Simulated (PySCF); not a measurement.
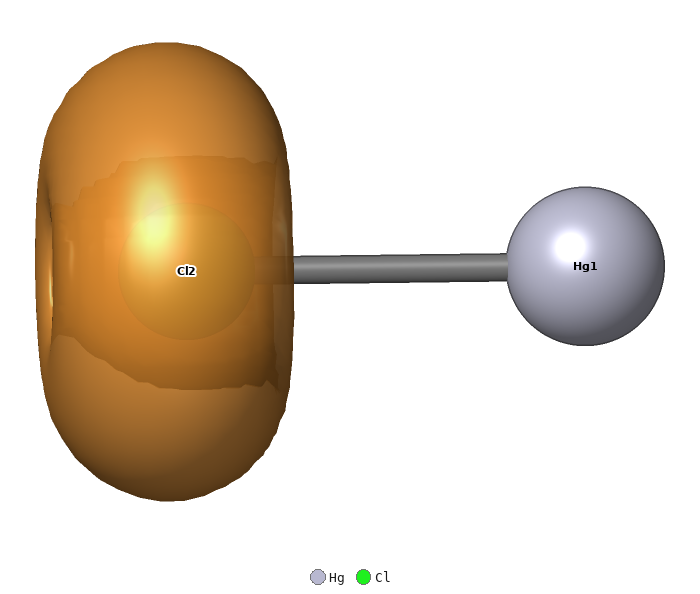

*HgCl (charge +1). Isosurface of the ELF at 0.8 (orange), seen from one side. Only the valence region is drawn (cores and ρ < 0.01 e/Å³ removed).*

Core potentials replace the inner electrons of Hg.

Method: PBE0/cc-pVDZ(-PP), non-relativistic Hamiltonian with scalar-relativistic core potentials where named, at a bond length of 2.256 Å (PySCF).

What do the ELF domains correspond to?

Answer. At this value the surface marks out one region wrapped around Cl (its valence shell).

Values along some short contacts:
Hg–Cl (2.26 Å): the ELF peaks at about 0.70 in the valence shell of Cl, 0.8 Å from its nucleus, and is about 0.35 at the midpoint.
